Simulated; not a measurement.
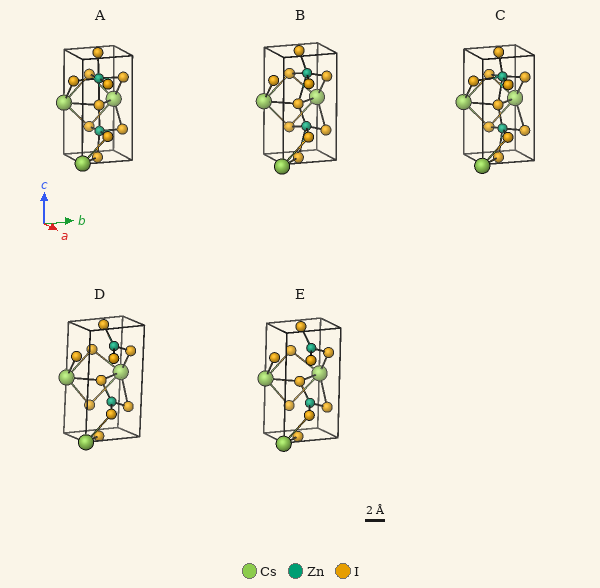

5 geometries from one relaxation of crystalline CsZnI₃ (built on the cubic perovskite type), in shuffled order. A ball-and-stick model of the cell of the calculation, reduced to other axes, seen slightly off an axis. Lengths and directions refer to the drawn axes.

Case: shaken.

Level of theory: DFT, PBEsol, plane waves, PAW. Set-up: plane-wave cutoff 420 eV; k-point mesh 2 × 4 × 4; occupations fermi dirac; smearing width 0.05 eV; no spin polarisation; cell and atoms relaxed; force threshold 0.01 eV/Å; at most 120 steps.

Q: Order the frames from highest to lowest energy.

A: A, C, B, E, D. They are steps 0, 4, 6, 9, 20, at +63.3 meV per atom, +41.9 meV per atom, +20.2 meV per atom, +4.4 meV per atom relative to the last. A Zn atom moves most relative to the cell: 1.09 Å along [2 2 1]. By element the largest moves are Zn 1.09 Å, I 0.45 Å, Cs 0.12 Å. Cell: a 5.594 → 6.042 Å (+8.0 %), b 5.602 → 6.033 Å (+7.7 %), c 11.289 → 12.081 Å (+7.0 %), α 89.9° → 86.3°, β 89.4° → 86.2°, γ 89.9° → 86.2°. Volume +23.7 %. Near-neighbour distances that change, for instance: I–Zn 2.814 → 4.108 Å, I–Zn 2.917 → 4.108 Å, I–Zn 2.956 → 4.108 Å, I–Zn 3.037 → 4.104 Å. Near contacts open: I–Zn (2.81 → 4.10 Å), I–Zn (2.81 → 4.11 Å), I–Zn (2.83 → 4.11 Å), I–Zn (2.92 → 4.11 Å). Among the angles between lasting bonds that change: Cs–I–Zn 89.7° → 117.9°, I–Zn–I 90.5° → 118.6°, I–Zn–I 91.0° → 118.7°. The space group (tolerance 0.01 Å) goes from P1 (No. 1) to R3m (No. 160). The energy falls by 63.3 meV per atom in 16 accepted moves (20 points after the start). The largest force component goes from 0.8 to 0.00065 eV/Å. The pressure goes from 1.19 to 0.00 GPa. The line search rejected the trial steps at points 10, 18 of the run, counted from 0. At 2 points the geometry stayed and the basis and grid were re-selected for the new cell (energy shift of 1.7 meV per atom at most each time). Cost: 12 min on 2 threads of Arm Neoverse V1 (shared host), peak memory 1.1 GiB.
